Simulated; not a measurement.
**Nudged elastic band of GaNH₃ClO**

The run: nudged elastic band of GaNH₃ClO. Method and program: RHF/def2-SVP.

It belongs to a series of runs on one base structure; here: band between the two ends.

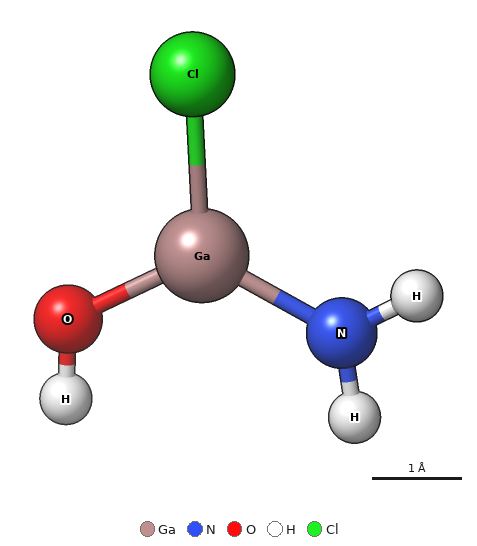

Figure 1. The starting structure (ball-and-stick view, seen at a tilt). Sticks mark near contacts. Bond lengths as drawn: Cl–Ga 2.15 Å, Ga–N 1.80 Å, Ga–O 1.76 Å, H–N 1.00 Å and H–O 0.94 Å.

**Key numbers**

```json
{"quantity": "outcome", "value": "converged"}
{"quantity": "highest image above the start", "value": "2.909 eV"}
{"quantity": "highest image above the end", "value": "0.694 eV"}
{"quantity": "hardware", "value": "2 threads of Intel Xeon (Granite Rapids), 64 GiB of memory available, shared host"}
{"quantity": "wall time", "value": "72 s (CPU time 2.2 min)"}
{"quantity": "peak memory", "value": "0.21 GiB"}
```

**Notes**

Whether the highest image is a saddle point, and of what order, was not checked.

**The input**
```yaml
crystal:
  periodic: [false, false, false]
  atoms:
    - { symbol: Ga, position_ang: [-0.325989, 0.27471, 0.447269] }
    - { symbol: "N", position_ang: [0.281852, 0.095325, -1.237931] }
    - { symbol: O, position_ang: [0.086583, -0.81691, 1.767507] }
    - { symbol: H, position_ang: [0.66184, -1.550726, 1.625688] }
    - { symbol: Cl, position_ang: [-1.637196, 1.903981, 0.929016] }
    - { symbol: H, position_ang: [0.891971, -0.631297, -1.554367] }
    - { symbol: H, position_ang: [0.041139, 0.724917, -1.97728] }
basis:
  gaussian: { orbitals: def2-SVP }
hamiltonian:
  xc: hf
neb:
  order_check: false
  images: 5
  f_tol: 0.05
  max_iterations: 60
  final_atoms:
    - { symbol: Ga, position_ang: [-0.55723164, 0.29851713, 1.08135247] }
    - { symbol: "N", position_ang: [0.44632379, -0.28293679, -0.71003143] }
    - { symbol: O, position_ang: [0.03822304, -0.63080183, 2.3069949] }
    - { symbol: H, position_ang: [1.07536428, -1.00930197, -0.40017771] }
    - { symbol: Cl, position_ang: [-1.83260901, 1.83767672, 0.2836852] }
    - { symbol: H, position_ang: [-0.15863284, -0.66359803, -1.42144474] }
    - { symbol: H, position_ang: [0.98876237, 0.45044477, -1.14047669] }
  initial_path:
    images:
      - { positions_ang: [[-0.325989, 0.27471, 0.447269], [0.281852, 0.095325, -1.237931], [0.086583, -0.81691, 1.767507], [0.66184, -1.550726, 1.625688], [-1.637196, 1.903981, 0.929016], [0.891971, -0.631297, -1.554367], [0.041139, 0.724917, -1.97728]] }
      - { positions_ang: [[-0.4404697, 0.35005557, 0.57989156], [0.35095193, -0.02975039, -1.13279318], [0.16881574, -0.77606291, 1.68914953], [0.6757188, -1.29457349, 1.186826], [-1.80699088, 1.90556008, 1.027245], [0.61371275, -0.71778798, -1.57255371], [0.43846137, 0.56255913, -1.7778632]] }
      - { positions_ang: [[-0.55495041, 0.42540114, 0.71251412], [0.42005185, -0.15482579, -1.02765535], [0.25104847, -0.73521581, 1.61079206], [0.6895976, -1.03842099, 0.74796399], [-1.97678576, 1.90713916, 1.12547399], [0.3354545, -0.80427896, -1.59074042], [0.83578375, 0.40020125, -1.5784464]] }
      - { positions_ang: [[-0.66943111, 0.5007467, 0.84513669], [0.48915178, -0.27990118, -0.92251753], [0.33328121, -0.69436872, 1.53243459], [0.7034764, -0.78226848, 0.30910199], [-2.14658063, 1.90871823, 1.22370299], [0.05719625, -0.89076994, -1.60892713], [1.23310612, 0.23784338, -1.3790296]] }
      - { positions_ang: [[-0.63203129, 0.43333685, 0.92387528], [0.47487578, -0.28091305, -0.85168883], [0.23492848, -0.67317976, 1.79062136], [0.82743903, -0.85794631, 0.07267542], [-2.04192342, 1.88503773, 0.91036373], [-0.01474678, -0.81504597, -1.546433], [1.15165821, 0.30871051, -1.29951196]] }
      - { positions_ang: [[-0.59463146, 0.36592699, 1.00261388], [0.46059979, -0.28192492, -0.78086013], [0.13657576, -0.65199079, 2.04880813], [0.95140165, -0.93362414, -0.16375114], [-1.93726621, 1.86135722, 0.59702446], [-0.08668981, -0.739322, -1.48393887], [1.07021029, 0.37957764, -1.21999433]] }
      - { positions_ang: [[-0.55723164, 0.29851713, 1.08135247], [0.44632379, -0.28293679, -0.71003143], [0.03822304, -0.63080183, 2.3069949], [1.07536428, -1.00930197, -0.40017771], [-1.83260901, 1.83767672, 0.2836852], [-0.15863284, -0.66359803, -1.42144474], [0.98876237, 0.45044477, -1.14047669]] }
```

Run as:
```bash
dft run input.yaml --threads 2 --pin off --max-ram 3072MiB --backend cpu --events-out ev --progress --plain --runs-dir out
```

**The program's output**
```
Engine: dft, x86_64-unknown-linux-gnu
Functional definition: HF
  exchange = exact_x
  correlation = 0
965 factors; integrals over basis functions are off by at most 3.1e-4 eV
mean field evaluation 1: about -68389.8456 eV, gradient 4.5e1 eV
mean field evaluation 2: about -68389.8900 eV, gradient 4.5e1 eV
mean field evaluation 4: about -68393.7879 eV, gradient 2.9e0 eV
mean field evaluation 8: about -68393.8165 eV, gradient 2.8e-4 eV
mean field -68393.81653581 eV, -2513.4263986970 hartree, gradient 1.9e-5 eV, S^2 0.000000; 0 other end points of the search recorded, 0 dependent functions left out
the calculation of the forces begins
reference -68393.81653581 eV, -2513.4263986970 hartree; 33, 33 occupied and 60, 60 virtual orbitals, 965 factors
964 factors; integrals over basis functions are off by at most 1.1e-3 eV
mean field evaluation 16: about -68391.5928 eV, gradient 1.7e0 eV
mean field -68391.60165158 eV, -2513.3450032029 hartree, gradient 1.2e-5 eV, S^2 0.000000; 0 other end points of the search recorded, 0 dependent functions left out
[... from here on the field's lines of each further geometry are left out, up to the last ...]
NEB iter   1: max|band force component| = 1.279e1 eV/Å  barrier→ = 3.2572 eV  barrier← = 1.0423 eV  Δτ_max = 0.1997 Å  (260 SCF iters)
NEB iter   2: max|band force component| = 1.939e0 eV/Å  barrier→ = 2.8645 eV  barrier← = 0.6496 eV  Δτ_max = 0.1984 Å  (176 SCF iters)
NEB iter   3: max|band force component| = 2.819e0 eV/Å  barrier→ = 2.8731 eV  barrier← = 0.6582 eV  Δτ_max = 0.1034 Å  (179 SCF iters)
NEB iter   4: max|band force component| = 1.965e0 eV/Å  barrier→ = 2.8562 eV  barrier← = 0.6413 eV  Δτ_max = 0.0918 Å  (176 SCF iters)
NEB iter   5: max|band force component| = 6.387e-1 eV/Å  barrier→ = 2.9784 eV  barrier← = 0.7636 eV  Δτ_max = 0.0687 Å  (180 SCF iters)
NEB iter   6: max|band force component| = 6.565e-1 eV/Å  barrier→ = 3.0036 eV  barrier← = 0.7887 eV  CI = image 4  Δτ_max = 0.1009 Å  (176 SCF iters)
NEB iter   7: max|band force component| = 6.782e-1 eV/Å  barrier→ = 2.8944 eV  barrier← = 0.6795 eV  CI = image 4  Δτ_max = 0.1007 Å  (183 SCF iters)
NEB iter   8: max|band force component| = 6.675e-1 eV/Å  barrier→ = 2.8221 eV  barrier← = 0.6072 eV  CI = image 4  Δτ_max = 0.2000 Å  (179 SCF iters)
NEB iter   9: max|band force component| = 7.484e-1 eV/Å  barrier→ = 2.8169 eV  barrier← = 0.6020 eV  CI = image 4  Δτ_max = 0.1074 Å  (178 SCF iters)
NEB iter  10: max|band force component| = 6.086e-1 eV/Å  barrier→ = 2.8792 eV  barrier← = 0.6643 eV  CI = image 4  Δτ_max = 0.1257 Å  (181 SCF iters)
NEB iter  11: max|band force component| = 9.690e-1 eV/Å  barrier→ = 2.8888 eV  barrier← = 0.6739 eV  CI = image 4  Δτ_max = 0.0646 Å  (171 SCF iters)
NEB iter  12: max|band force component| = 2.558e-1 eV/Å  barrier→ = 2.9115 eV  barrier← = 0.6966 eV  CI = image 4  Δτ_max = 0.0353 Å  (172 SCF iters)
NEB iter  13: max|band force component| = 9.601e-2 eV/Å  barrier→ = 2.9089 eV  barrier← = 0.6940 eV  CI = image 4  Δτ_max = 0.0262 Å  (161 SCF iters)
the calculation of the forces begins
reference -68391.49826900 eV, -2513.3412039631 hartree; 33, 33 occupied and 60, 60 virtual orbitals, 965 factors
965 factors; integrals over basis functions are off by at most 1.2e-3 eV
mean field -68390.90776287 eV, -2513.3195032632 hartree, gradient 1.2e-5 eV, S^2 0.000000; 1 other end points of the search recorded, 0 dependent functions left out
the calculation of the forces begins
reference -68390.90776287 eV, -2513.3195032632 hartree; 33, 33 occupied and 60, 60 virtual orbitals, 965 factors
NEB iter  14: max|band force component| = 3.651e-2 eV/Å  barrier→ = 2.9088 eV  barrier← = 0.6939 eV  CI = image 4  Δτ_max = 0.0000 Å  (340 SCF iters)
```

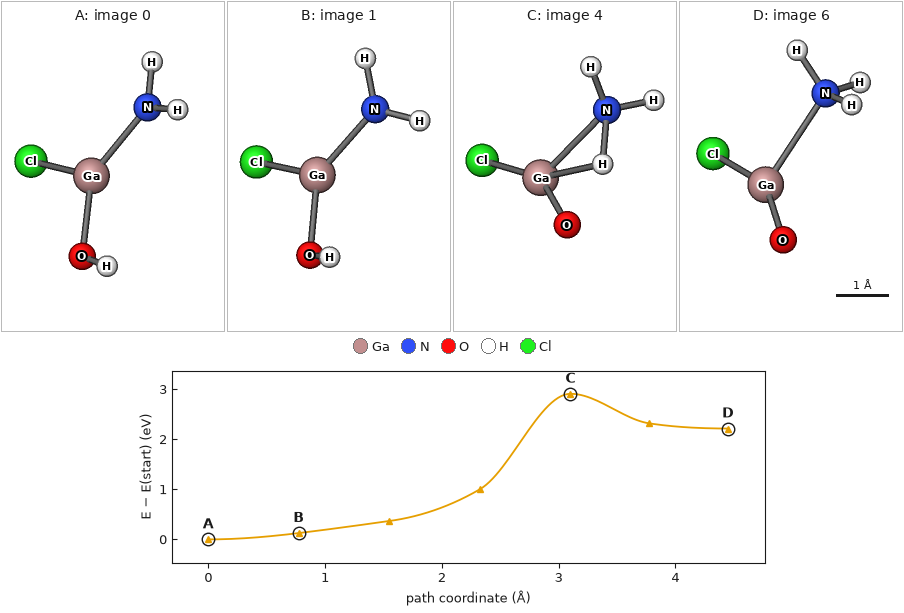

Figure 2. Images of the last band (counted from 0; ball-and-stick, seen at a tilt) above the energy along the path; the line is a cubic interpolation that uses the forces. The highest image is number 4, 2.909 eV above the start and 0.694 eV above the end (the climbing image); the end lies 2.215 eV above the start. The path is 4.45 Å long. The band converged in 14 iterations.

```
Total energy: -68390.90776287 eV, -2513.3195032632 hartree
Atom 0 at    -0.589688     0.407694     0.837590 Å, force     0.018857    -0.007043     0.006440 eV/Å
Atom 1 at     0.415211    -0.241033    -0.778991 Å, force    -0.025875    -0.008571    -0.003931 eV/Å
Atom 2 at     0.397253    -0.777916     1.557619 Å, force    -0.007035     0.013506    -0.007327 eV/Å
Atom 3 at     0.747826    -0.818027     0.244996 Å, force     0.003507    -0.004082     0.015699 eV/Å
Atom 4 at    -2.065135     1.932782     0.846339 Å, force    -0.004156    -0.000758     0.001252 eV/Å
Atom 5 at    -0.028041    -0.817014    -1.475757 Å, force     0.007807     0.006953    -0.013155 eV/Å
Atom 6 at     1.122773     0.313516    -1.231895 Å, force     0.006894    -0.000006     0.001022 eV/Å
Dipole moment:    -0.081500     0.286823    -0.880312 e Å
this run last wrote the band of iteration 14 to [file]
```

**The last band as extended XYZ (Å, eV, eV/Å)**
```
7
Properties=species:S:1:pos:R:3:forces:R:3 image=0 energy=-68393.81654
Ga   -0.3260    0.2747    0.4473   -0.0008   0.0039  -0.0038
N     0.2819    0.0953   -1.2379    0.0026  -0.0014  -0.0033
O     0.0866   -0.8169    1.7675    0.0024  -0.0045   0.0045
H     0.6618   -1.5507    1.6257   -0.0013  -0.0003   0.0008
Cl   -1.6372    1.9040    0.9290   -0.0006   0.0007   0.0000
H     0.8920   -0.6313   -1.5544   -0.0004   0.0014   0.0013
H     0.0411    0.7249   -1.9773   -0.0019   0.0002   0.0006
7
Properties=species:S:1:pos:R:3:forces:R:3 image=1 energy=-68393.68966
Ga   -0.3931    0.2948    0.4459    0.0265  -0.0209  -0.0047
N     0.2465    0.0740   -1.2288    0.0332  -0.0121   0.0037
O     0.0970   -0.8157    1.7267   -0.0479  -0.0328   0.0125
H     0.8275   -1.3806    1.5291   -0.0309  -0.0480   0.0895
Cl   -1.7693    1.8495    0.9808    0.0701   0.0286  -0.0059
H     0.4539   -0.8271   -1.6106    0.1360  -0.0110   0.0204
H     0.5378    0.8052   -1.8432   -0.1870   0.0961  -0.1156
7
Properties=species:S:1:pos:R:3:forces:R:3 image=2 energy=-68393.44887
Ga   -0.4445    0.3441    0.4619    0.0451  -0.0288  -0.0746
N     0.1571    0.1053   -1.2441   -0.0827   0.0989  -0.1495
O     0.2242   -0.7368    1.6893   -0.0728   0.0237   0.0537
H     0.8946   -1.2794    1.3012    0.0257  -0.1221   0.2644
Cl   -1.9028    1.8078    1.0189    0.0675  -0.0300   0.0433
H     0.0830   -0.8030   -1.6611    0.0723  -0.0240  -0.0319
H     0.9887    0.5620   -1.5661   -0.0549   0.0823  -0.1055
7
Properties=species:S:1:pos:R:3:forces:R:3 image=3 energy=-68392.81480
Ga   -0.5124    0.3908    0.6072    0.0928  -0.0179  -0.4307
N     0.3038   -0.0824   -0.9763   -0.1726   0.2604  -0.3692
O     0.3834   -0.7725    1.5862   -0.0631   0.0717   0.1200
H     0.8621   -1.0597    0.8037    0.1784  -0.4667   1.0615
Cl   -2.0186    1.8537    0.9763    0.0772  -0.1044   0.1443
H    -0.0880   -0.7431   -1.6154   -0.0702   0.0961  -0.2591
H     1.0700    0.4132   -1.3817   -0.0426   0.1608  -0.2667
7
Properties=species:S:1:pos:R:3:forces:R:3 image=4 energy=-68390.90776
Ga   -0.5897    0.4077    0.8376    0.0189  -0.0070   0.0064
N     0.4152   -0.2410   -0.7790   -0.0259  -0.0086  -0.0039
O     0.3973   -0.7779    1.5576   -0.0070   0.0135  -0.0073
H     0.7478   -0.8180    0.2450    0.0035  -0.0041   0.0157
Cl   -2.0651    1.9328    0.8463   -0.0042  -0.0008   0.0013
H    -0.0280   -0.8170   -1.4758    0.0078   0.0070  -0.0132
H     1.1228    0.3135   -1.2319    0.0069   0.0000   0.0010
7
Properties=species:S:1:pos:R:3:forces:R:3 image=5 energy=-68391.49827
Ga   -0.6011    0.3717    1.0047    0.0064  -0.0286   0.1038
N     0.4283   -0.2559   -0.7523   -0.0074  -0.0039   0.0053
O     0.2129   -0.7116    1.9570   -0.0725   0.0233   0.2056
H     0.9127   -0.9000   -0.1319    0.0981  -0.0416  -0.2238
Cl   -2.0005    1.9323    0.5910    0.0368  -0.0177  -0.0894
H    -0.0526   -0.7810   -1.4654   -0.0311   0.0354  -0.0036
H     1.1005    0.3446   -1.2030   -0.0303   0.0331   0.0022
7
Properties=species:S:1:pos:R:3:forces:R:3 image=6 energy=-68391.60165
Ga   -0.5572    0.2985    1.0814    0.0138   0.0059  -0.0137
N     0.4463   -0.2829   -0.7100   -0.0246   0.0278   0.0198
O     0.0382   -0.6308    2.3070   -0.0027  -0.0053   0.0021
H     1.0754   -1.0093   -0.4002    0.0119  -0.0114  -0.0041
Cl   -1.8326    1.8377    0.2837   -0.0009  -0.0042  -0.0017
H    -0.1586   -0.6636   -1.4214   -0.0058  -0.0130  -0.0062
H     0.9888    0.4504   -1.1405    0.0083   0.0003   0.0038
```
